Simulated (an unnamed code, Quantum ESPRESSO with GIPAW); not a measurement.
# ¹⁷O MAS NMR of MgAl₂Si₉N₈O₁₀ glass, calculated

The model of silicon aluminium oxynitride glass has 30 atoms (MgAl₂Si₉N₈O₁₀). It was melted and quenched by classical molecular dynamics and then relaxed with PBE. GIPAW shieldings (PBE, Quantum ESPRESSO) of its 10 O atoms became shifts by a line fitted to 7 measured values of crystals (zero: liquid water), with a scatter of 5.0 ppm, and field gradients by the unnamed code gave the quadrupolar shapes. The spectrum is drawn for fast spinning at 18.8 T, each atom's line broadened by 8 ppm. The legend counts the atoms of each kind.

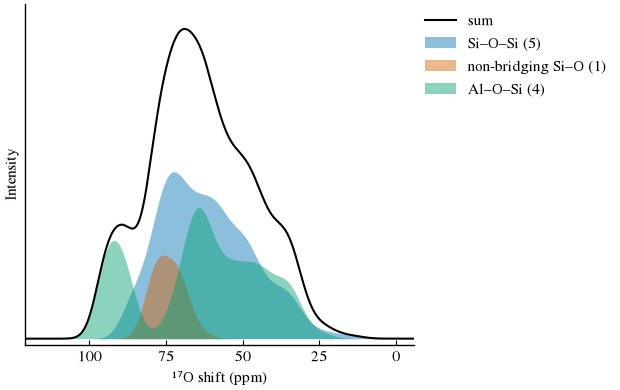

On average the isotropic shift is 83.6 ppm for Si–O–Si, 83.1 ppm for non-bridging Si–O (one atom) and 75.0 ppm for Al–O–Si. Each atom has its own shift. A real glass has so many that they merge into a smooth band; with 10 atoms single humps mean little. At 18.8 T the second-order quadrupolar effect moves the lines to the right of these isotropic shifts, by 16 ppm on average, and gives them a tail; both fall with the square of the field. Computed so, ¹⁷O couplings come out about 10 to 20 % above those measured in silica. With so few atoms and so fast a quench the model tells how the surroundings show in the spectrum, not how common each is in a real glass.

Wall times in the study that this comes from, which may hold more runs than are used here (PBE, MgAl2Si9N8O10, 30 atoms, k-mesh 2×2×2), on shared hosts:

| program | run | cutoff | hardware | wall time |
| --- | --- | --- | --- | --- |
| unnamed code | cell relaxation | 420 eV | 4 threads of Arm Neoverse V1 | 36 s |
| unnamed code | SCF and fields at the nuclei | 420 eV | 4 threads of Arm Neoverse V1 | 8.8 s |

Each time is that of one step. Some steps read the files of earlier runs, which need not all be listed here.

[This study's Quantum ESPRESSO runs used a patched development version (8.0dev).]
